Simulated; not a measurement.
# From PBE to G0W0: Sb2Se3 (quintuple layer)

Aim: the quasiparticle gap of Sb2Se3 (quintuple layer), starting from PBE.

Program: an electronic-structure code. Level of theory: PBE, then G0W0 on it, plane waves, PAW. Results are calculated unless marked as measured.

### 1. Starting point

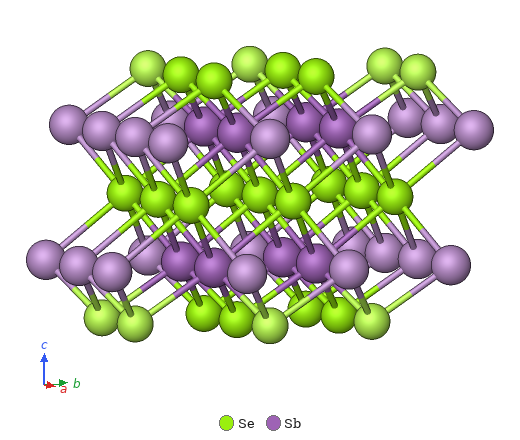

The starting structure, seen from the side, with the c axis up (selenium green, antimony purple). 2×2×1 cells are drawn. Some periodic images of atoms are drawn too.

The cell holds 5 atoms: 3 Se and 2 Sb. Its edges and angles: a = 4.060 Å, b = 4.060 Å, c = 41.200 Å, α = 90.0°, β = 90.0°, γ = 120.0°. Vacuum lies along c.

The start is a generated structure, not a measured one. Spin-orbit coupling is left out unless a step names it. The Coulomb interaction is cut off across the vacuum.

### 2. Relaxing the structure

Gaps follow bond lengths, so the structure is brought to rest first.

This step: DFT, PBE, plane waves, PAW; PAW set soft_1.

The input, input.yaml:

```yaml
crystal:
  lattice:
    - [4.06, 0.0, 0.0]
    - [-2.03, 3.5160631394, 0.0]
    - [0.0, 0.0, 41.2]
  atoms:
    - { symbol: Se, position: [0.0, 0.0, 0.5] }
    - { symbol: Sb, position: [0.3333333333, 0.6666666667, 0.5461165049] }
    - { symbol: Sb, position: [0.6666666667, 0.3333333333, 0.4538834951] }
    - { symbol: Se, position: [0.6666666667, 0.3333333333, 0.5849514563] }
    - { symbol: Se, position: [0.3333333333, 0.6666666667, 0.4150485437] }
  periodic: [true, true, false]
kpoints:
  mp_grid: { grid: [6, 6, 1] }
hamiltonian:
  xc: pbe
  pseudopotentials: { kind: paw, paw: { folder: soft_1 } }
scf:
  occupations: { method: fermi_dirac, width: 0.02 }
relax:
  f_tol: 0.01
  max_steps: 100
  cell: {}
```

Run with:

```console
$ dft run input.yaml --threads 4 --pin off --max-ram 17510MiB --backend cpu --events-out ev --progress --plain --runs-dir out
```

Numbers of over 12 decimals in the logs are rounded to 6 here.

What it wrote:

```text
Engine: dft, aarch64-unknown-linux-gnu
Pseudopotentials: kind: paw
Pseudopotential: Se, paw, valence charge 16, recommended cutoff 420 eV (normal), soft_1/Se.paw
Pseudopotential: Sb, paw, valence charge 15, recommended cutoff 420 eV (normal), soft_1/Sb.paw
Functional definition: PBE
  parameter kappa = 0.804
  parameter beta = 0.066725
  exchange = pbe_x(kappa = kappa, mu = beta*pi^2/3)
  correlation = pbe_c(beta = beta)
Crystal: 5 atoms, lattice volume = 588.139 Å³
Basis set: ecut = 420 eV, 11489 PW (Γ), exchange–correlation on 60×60×576 points (8 copies of the dense FFT grid, shifted against one another)
Bands: 47, of which v1, the nominal top of the filled ones, is band 39 counted from 1 (38 counted from 0)
Symmetry: 12 space group operations
Space group: P-3m1 (ITA 164), of the structure as read, at distance tolerance 8.4e-5 Å
k-points: 7 of 36
Non-local potential: Se, projectors of the file, l = 0: 2, l = 1: 2, l = 2: 3, l = 3: 1
Non-local potential: Sb, projectors of the file, l = 0: 2, l = 1: 2, l = 2: 2, l = 3: 1
PAW form: soft (Blöchl's): semilocal exchange-correlation on the pseudo side does not see the compensation charge
PAW one-centre angular grid: Se, 590 points (default); XC on 64 Gauss nodes
PAW one-centre angular grid: Sb, 590 points (default); XC on 64 Gauss nodes
Initial density: superposition of atomic densities (neutral atoms: chi_scale 0, normalization atom)
Initial wavefunctions: pseudopotential atomic-orbital guess
Functional: x = pbe(κ = 0.804, μ = 0.219515), c = pbe(β = 0.066725)
SCF iter   1: F=—  HF=-29378.292459 eV  |F-HF|=—  |Δ(HF+E_count)|=         —  Δρ=1.38e-2  dr2=2.75e0  ethr=3.10e-3  ⟨swp⟩=15.1  Hψ=1807  notcnv=0
preconditioner: auto → Resta (q_TF=auto, 1.948 Å⁻¹)  ε∞=1.8  [insulator: Δε(μ)=1.121 eV  Ē_g=9.108 eV  σ=0.020 eV  W_gap=1.00  n_scr=90 (ndim 8)  ℏωp=8.1 eV  f_vac=0.744  D(μ)=0.00/eV (n_scr^D=0)  ε∞_Penn≈1.8  vacuum switching on, ρ_ref=6.0e-3 e/Å³]
SCF iter   2: F=—  HF=-29377.980901 eV  |F-HF|=—  |Δ(HF+E_count)|=   3.12e-1  Δρ=8.22e-3  dr2=2.86e0  ethr=3.10e-3  ⟨swp⟩=4.1  Hψ=614  notcnv=0  defer=11
SCF iter   3: F=—  HF=-29377.802377 eV  |F-HF|=—  |Δ(HF+E_count)|=   1.79e-1  Δρ=5.63e-3  dr2=9.88e-1  ethr=3.10e-3  ⟨swp⟩=3.9  Hψ=539  notcnv=0  defer=11
SCF iter   4: F=—  HF=-29377.709323 eV  |F-HF|=—  |Δ(HF+E_count)|=   9.31e-2  Δρ=2.87e-3  dr2=1.30e-1  ethr=1.27e-3  ⟨swp⟩=2.6  Hψ=474  notcnv=0  defer=11
SCF iter   5: F=—  HF=-29377.697644 eV  |F-HF|=—  |Δ(HF+E_count)|=   1.17e-2  Δρ=6.69e-4  dr2=3.69e-3  ethr=1.67e-4  ⟨swp⟩=3.1  Hψ=501  notcnv=0  defer=11
SCF iter   6: F=—  HF=-29377.697676 eV  |F-HF|=—  |Δ(HF+E_count)|=   3.14e-5  Δρ=1.35e-4  dr2=1.06e-4  ethr=4.73e-6  ⟨swp⟩=2.0  Hψ=450  notcnv=0  defer=11
SCF iter   7: F=—  HF=-29377.697714 eV  |F-HF|=—  |Δ(HF+E_count)|=   3.81e-5  Δρ=3.87e-5  dr2=8.51e-6  ethr=1.36e-7  ⟨swp⟩=3.1  Hψ=523  notcnv=0  defer=11
SCF iter   8: F=—  HF=-29377.697800 eV  |F-HF|=—  |Δ(HF+E_count)|=   8.64e-5  Δρ=6.15e-6  dr2=2.91e-7  ethr=1.09e-8  ⟨swp⟩=2.9  Hψ=617  notcnv=0  defer=11
SCF iter   9: F=-29377.697800 eV  HF=-29377.697800 eV  |F-HF|=2.83e-8  |Δ(HF+E_count)|=   1.08e-7  Δρ=1.91e-6  dr2=1.78e-8  ethr=1.28e-10  ⟨swp⟩=7.0  Hψ=1432  notcnv=0
SCF 1 converged in 9 iterations: F = -29377.697800 eV  dr2 = 1.78e-8
  greatest PAW one-centre occupation: 1.000 electrons in one spin orbital (limit 2), on the Se atom at site 0 (counted from 0), in its partial waves of l = 2
relax step   1: F+E_penalty+E_count = -29377.69780036 eV  Δ(F+E_penalty+E_count) = +0.000e0 eV  max|allowed force component| = 3.042e-1 eV/Å  Δτ_max = 0.0000 Å  P = -0.579 N/m  Ω = 588.139 Å³  fix = [c, alpha, beta]  reactions: c -0.000 N/m  (9 SCF iters, dr2 threshold 1.00e-7 eV, accepted)
[...]
relax step   2: F+E_penalty+E_count = -29377.68101895 eV  Δ(F+E_penalty+E_count) = +1.678e-2 eV  max|allowed force component| = 4.528e-1 eV/Å  Δτ_max = 0.1346 Å  P = +0.857 N/m  Ω = 592.066 Å³  energy of the carried Pulay correction = -7.381e-5 eV  fix = [c, alpha, beta]  (7 SCF iters, dr2 threshold 5.00e-7 eV, rejected (line search))
[...]
relax step   3: F+E_penalty+E_count = -29377.71123705 eV  Δ(F+E_penalty+E_count) = -1.344e-2 eV  max|allowed force component| = 2.743e-3 eV/Å  Δτ_max = 0.0513 Å  P = -0.056 N/m  Ω = 589.506 Å³  energy of the carried Pulay correction = -2.575e-5 eV  fix = [c, alpha, beta]  reactions: c -0.000 N/m  (11 SCF iters, accepted)
[...]
relax step   4: F+E_penalty+E_count = -29377.71126507 eV  Δ(F+E_penalty+E_count) = -2.803e-5 eV  max|allowed force component| = 3.086e-4 eV/Å  Δτ_max = 0.0004 Å  P = -0.020 N/m  Ω = 589.126 Å³  energy of the carried Pulay correction = -1.860e-5 eV  fix = [c, alpha, beta]  reactions: c -0.000 N/m  (6 SCF iters, dr2 threshold 2.76e-9 eV, accepted)
[...]
relax step   5: F+E_penalty+E_count = -29377.71128512 eV  Δ(F+E_penalty+E_count) = -2.005e-5 eV  max|allowed force component| = 3.045e-4 eV/Å  Δτ_max = 0.0000 Å  P = -0.020 N/m  Ω = 589.126 Å³  fix = [c, alpha, beta]  reactions: c -0.000 N/m  stress off target by 1.99e-2 N/m on what of the cell is left free  SCF on the basis re-selected at this cell (its energy is not comparable with the rows above)  (8 SCF iters)
basis re-selected at this cell: Δ(F+E_penalty+E_count) = -2.005e-5 eV, ΔP = +0.000 N/m vs the last step (what re-selecting the basis moved, of the pressure what is left beyond the Pulay correction that the steps carried, after the strain that the cell walked since its last selection, with what the two solves' SCF thresholds leave and, on support functions, any second-order correction that the steps lacked; it is no m [...]
SCF converged after 8 iterations
Free energy (F): -29377.711285 eV
Harris-Foulkes:  -29377.711285 eV  (|F-HF|=7.60e-10)
Internal energy: -29377.711285 eV  (E = F + TS)
E sigma→0 (E₀):  -29377.711285 eV
Fermi energy:    -5.271930 eV
--- Per-component energies (eV) ---
  E_band       = -2581.696164
  E_kinetic    = 651.412444
  E_local      = -294930.066300  (includes V_loc(G=0)·N_el)
  E_nonlocal   = -286.958881
  E_hartree    = 146851.513107
  E_xc         = -453.380987
  E_vxc        = -452.500661  (∫ρ·V_xc dr)
  E_paw        = -15470.328435  (= ΣΔE_a)
  E_vpaw       = -1266.608362  (= ΣTr[D̂ρ^β])
  E_aug_tail   = -0.000832  (compensation charges beyond the density's cutoff)
  E_ewald      = 134260.098598
  E_smearing   = -0.000000  (= −TS)
  E_closure    = -0.000000  (closes the sum)
  Σ components = -29377.711285   (vs F -29377.711285, Δ=0.00e0)
--- Forces (eV/Å), atoms counted from 1 ---
  atom   1  Se    -0.00000000     0.00000000     0.00000000
  atom   2  Sb    -0.00000000    -0.00000000    -0.00030450
  atom   3  Sb     0.00000000     0.00000000     0.00030450
  atom   4  Se     0.00000000    -0.00000000    -0.00019286
  atom   5  Se    -0.00000000     0.00000000     0.00019286
  max |Σ_I F_I| component: 3.70e-17 eV/Å
--- 2D stress c σ (N/m, compression-positive) ---
       -0.019867      -0.000000       0.000000
       -0.000000      -0.019867       0.000000
        0.000000       0.000000      -0.000000
  P = ½ c Tr σ = -0.0199 N/m
--- Relaxed structure (4 steps of the walk, 3 accepted, 1 SCFs on fresh bases) ---
  F+E_penalty+E_count = -29377.71128512 eV   max|allowed force component| = 3.045e-4 eV/Å   (the final SCF, on the basis selected at the relaxed cell)
  cell:  # Å, volume = 589.1260 Å³
    - [4.063406, 0.0, 0]
    - [-2.031703, 3.519012, 0]
    - [0, 0, 41.2]
  atoms:
    - { symbol: Se, position: [0, 0, 0.5] }
    - { symbol: Sb, position: [0.333333, 0.666667, 0.545971] }
    - { symbol: Sb, position: [0.666667, 0.333333, 0.454029] }
    - { symbol: Se, position: [0.666667, 0.333333, 0.583718] }
    - { symbol: Se, position: [0.333333, 0.666667, 0.416282] }
```

Elapsed: 12 s, on 4 threads of Arm Neoverse V2, shared host; peak memory 1 GiB.

The steps of the relaxation:

```
step  energy less that of the first step (eV)  largest force component (eV/Å)  volume (Å³)
   1                                   0.0000                          0.3042       588.14
   2                                   0.0168                          0.4528       592.07
   3                                  -0.0134                          0.0027       589.51
   4                                  -0.0135                          0.0003       589.13
  5*                                  -0.0135                          0.0003       589.13
```

Relaxation steps marked * repeat the geometry before them on a plane-wave basis chosen anew for their cell, so energy and pressure can jump there. Relaxation step 2 was tried and not accepted.

Forces are held to the 12 operations that the run works with; a distortion that breaks them can't arise in this run.

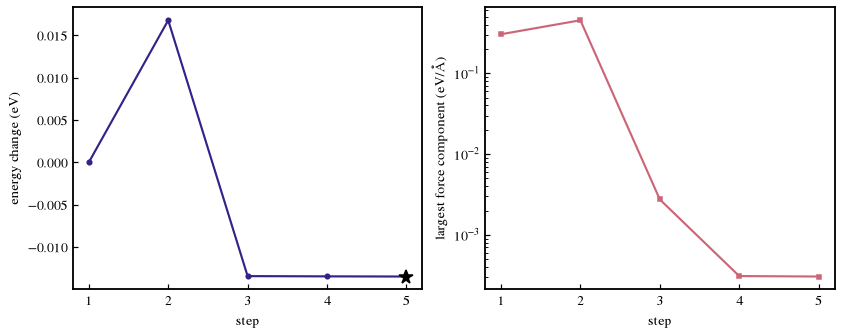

Energy and largest force along the relaxation. Stars mark steps on a basis chosen anew.

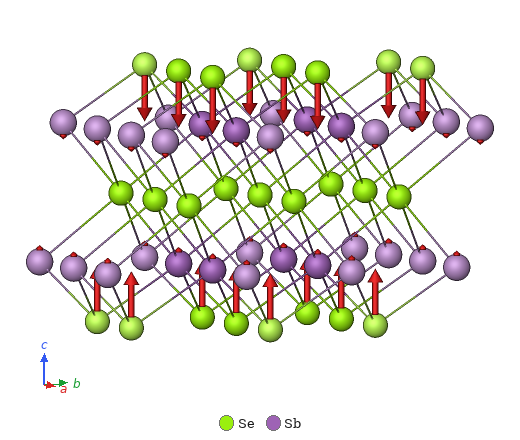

Displacements in the relaxation, exaggerated, measured against the changing cell; the longest in the cell stands for 0.05 Å. 2×2×1 cells are drawn. Some periodic images of atoms are drawn too.

```
cell as run  before  after  change
      a (Å)   4.060  4.063  +0.1 %
      b (Å)   4.060  4.063  +0.1 %
```

The atoms that moved most (Å, along periodic axes as changes of fractional coordinates times the final cell, across vacuum about the mean position):

```
atom     dx     dy      dz  length
 Se5  0.000  0.000   0.051   0.051
 Se4  0.000  0.000  -0.051   0.051
 Sb2  0.000  0.000  -0.006   0.006
 Sb3  0.000  0.000   0.006   0.006
```

The relaxed structure:

```xyz
5
Lattice="4.0634 0.0000 0.0000 -2.0317 3.5190 0.0000 0.0000 0.0000 41.2000" Properties=species:S:1:pos:R:3
Se    0.0000    0.0000   20.6000
Sb    0.0000    2.3460   22.4940
Sb    2.0317    1.1730   18.7060
Se    2.0317    1.1730   24.0492
Se    0.0000    2.3460   17.1508
```

### 3. The PBE band structure

The cheap functional maps the bands first; the places of the edges decide which points the dearer methods must see.

The cell differs from the one that the last finished run ended in (c 41.200 → 37.000 Å).

The input, input.yaml:

```yaml
crystal:
  lattice:
    - [4.0634055082, 0.0, 0.0]
    - [-2.0317027541, 3.519012396, 0.0]
    - [0.0, 0.0, 37.0]
  atoms:
    - { symbol: Se, position: [0.0, 0.0, 0.5] }
    - { symbol: Sb, position: [0.3333333333, 0.6666666667, 0.5511895415] }
    - { symbol: Sb, position: [0.6666666667, 0.3333333333, 0.4488104585] }
    - { symbol: Se, position: [0.6666666667, 0.3333333333, 0.5932210228] }
    - { symbol: Se, position: [0.3333333333, 0.6666666667, 0.4067789772] }
  periodic: [true, true, false]
kpoints:
  mp_grid: { grid: [6, 6, 1] }
  band_path:
    path:
      - [0, 0, 0]
      - [0.5, 0, 0]
      - [0.3333333333333, 0.3333333333333, 0]
      - [0, 0, 0]
    npoints: 10
hamiltonian:
  xc: pbe
  pseudopotentials: { kind: paw, paw: { folder: soft_1 } }
scf:
  occupations: { method: fermi_dirac, width: 0.02 }
  n_extra_bands: 5
output:
  eigenvalues: true
  forces: true
  stress: true
  write_density: true
  write_potential: true
  elf: true
  volumetric_format: npy
```

What it wrote:

```text
[...]
Crystal: 5 atoms, lattice volume = 529.069 Å³
Basis set: ecut = 420 eV, 10299 PW (Γ), exchange–correlation on 60×60×500 points (8 copies of the dense FFT grid, shifted against one another)
Bands: 44, of which v1, the nominal top of the filled ones, is band 39 counted from 1 (38 counted from 0)
Symmetry: 12 space group operations
[...]
k-points: 7 of 36
[...]
SCF iter   1: F=—  HF=-29378.300282 eV  |F-HF|=—  |Δ(HF+E_count)|=         —  Δρ=1.44e-2  dr2=2.54e0  ethr=3.10e-3  ⟨swp⟩=16.7  Hψ=1609  notcnv=0
[...]
SCF iter   9: F=-29377.711283 eV  HF=-29377.711283 eV  |F-HF|=6.44e-9  |Δ(HF+E_count)|=   2.32e-7  Δρ=2.14e-6  dr2=2.83e-8  ethr=1.28e-10  ⟨swp⟩=22.9  Hψ=3041  notcnv=0
SCF 1 converged in 9 iterations: F = -29377.711283 eV  dr2 = 2.83e-8
  Residual-converged pass: ⟨swp⟩=1.1  Hψ=337  notcnv=0  max |occ|·‖R‖ = 7.0e-9 eV (tolerance 1.0e-8 eV)  dr2=2.83e-8  dr2_onsite=9.84e-9  max |Δocc| = 1.7e-16
[...]
NSCF: frozen V_eff on 31 k-points
SCF converged after 9 iterations
Free energy (F): -29377.711283 eV
[...]
Internal energy: -29377.711283 eV  (E = F + TS)
E sigma→0 (E₀):  -29377.711283 eV
Fermi energy:    -5.272034 eV
[...]
--- Forces (eV/Å), atoms counted from 1 ---
  atom   1  Se     0.00000000     0.00000000     0.00000000
  atom   2  Sb     0.00000000    -0.00000000    -0.00029967
  atom   3  Sb     0.00000000     0.00000000     0.00029967
  atom   4  Se     0.00000000     0.00000000    -0.00019695
  atom   5  Se     0.00000000    -0.00000000     0.00019695
  max |Σ_I F_I| component: 2.31e-18 eV/Å
--- 2D stress c σ (N/m, compression-positive) ---
       -0.019737       0.000000       0.000000
       -0.000000      -0.019737      -0.000000
        0.000000       0.000000       0.000000
  P = ½ c Tr σ = -0.0197 N/m
--- Band table (eV; the first three rows and the last of 7) ---
  k-point 0: bands = [... 35 lower, -6.6108, -6.6108, -6.4926, -5.8558, -4.9514, -3.9276, -3.9276, -3.1053, ... 1 higher]
  k-point 1: bands = [... 35 lower, -7.2573, -6.5202, -5.9901, -5.6288, -4.2432, -3.5611, -3.4731, -3.0287, ... 1 higher]
  k-point 2: bands = [... 35 lower, -7.3268, -7.0566, -6.6704, -5.7282, -4.2235, -3.2468, -2.9513, -2.3664, ... 1 higher]
  k-point 6: bands = [... 35 lower, -8.2563, -7.3234, -6.0367, -6.0367, -3.6336, -2.7914, -2.7914, -1.5313, ... 1 higher]
```

Wall time 6 s (4 threads); peak memory 1 GiB; 23 s of CPU time.

Numbers from this step:

```
filled bands                    : 39
gap                             : 0.5547 eV
valence top at                  : k = (0.250, 0.000, 0.000)
conduction bottom at            : Γ
least direct gap                : 0.9044 eV
cell height                     : 37.00 Å
thickness between outer atoms   : 6.898 Å
ionisation potential (top face) : 5.506 eV
electron affinity (top face)    : 4.951 eV
```

The gap is indirect, with the least direct gap 0.35 eV higher.

The electronic bands at the labelled points (eV, zero at the top of the highest nominally filled band):

```
point  band 36  band 37  band 38  band 39  band 40  band 41  band 42  band 43
    Γ    -1.10    -1.10    -0.99    -0.35     0.55     1.58     1.58     2.40
    M    -2.15    -1.50    -1.27    -0.57     1.30     2.29     2.40     3.25
    K    -2.75    -1.82    -0.53    -0.53     1.87     2.71     2.71     3.97
    Γ    -1.10    -1.10    -0.99    -0.35     0.55     1.58     1.58     2.40
```

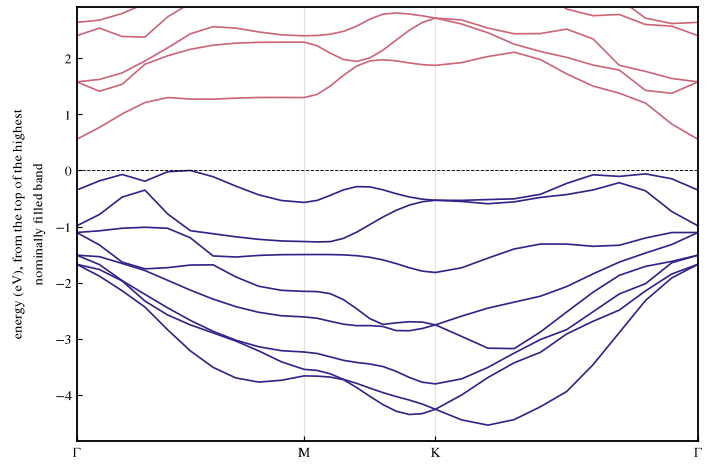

Electronic bands along the path; lines of filled and empty bands in two colours.

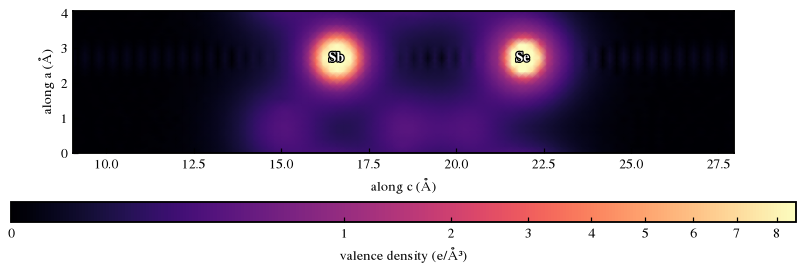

Valence density in the ca plane at fractional y = 0.333, with atoms of Sb and Se within 0.2 Å of it. It is the smooth field of the valence electrons, not physical close to the nuclei. The colour scale is stretched toward low values. The far vacuum is left out of the map.

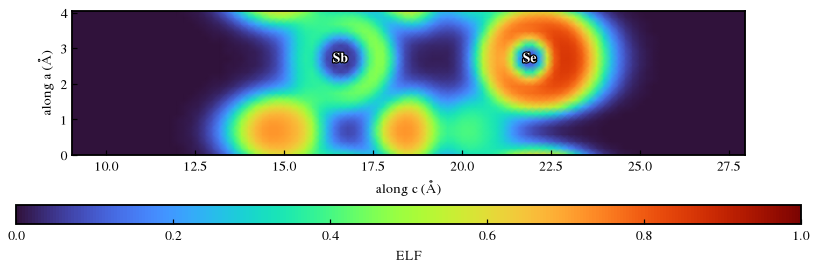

ELF in the ca plane at fractional y = 0.333, with atoms of Sb and Se within 0.2 Å of it. It is the smooth field of the valence electrons, not physical close to the nuclei. The far vacuum is left out of the map.

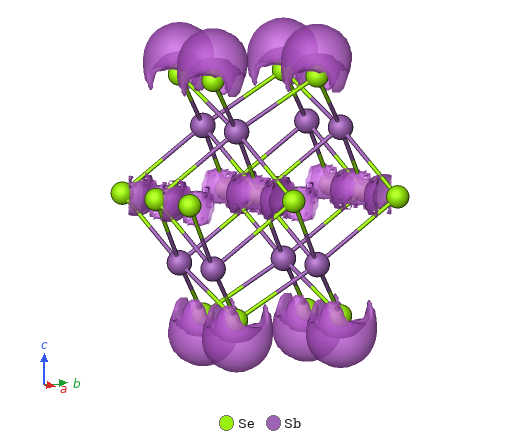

Surface of ELF = 0.78. 2×2×1 cells are drawn.

[end of part 1 of 2]

[Paths, hosts, dates, memory and timing lines, banners, echoed tables and standing remarks are left out of the program output.]

[Logs are printed without paths, hosts, clocks, repeated set-up lines and the standing remarks that a program may print on its own settings, such as how far it seeks lower states.]

[Runs of the session that timed out or met a known fault of the program may be left out.]

[Cells called generated may have been cut or substituted from an entry of the Crystallography Open Database or the Materials Project.]

[Hosts, paths, dates, database ids (printed as entryN), source tags and the programs' standing remarks are cut or masked in the printed files.]
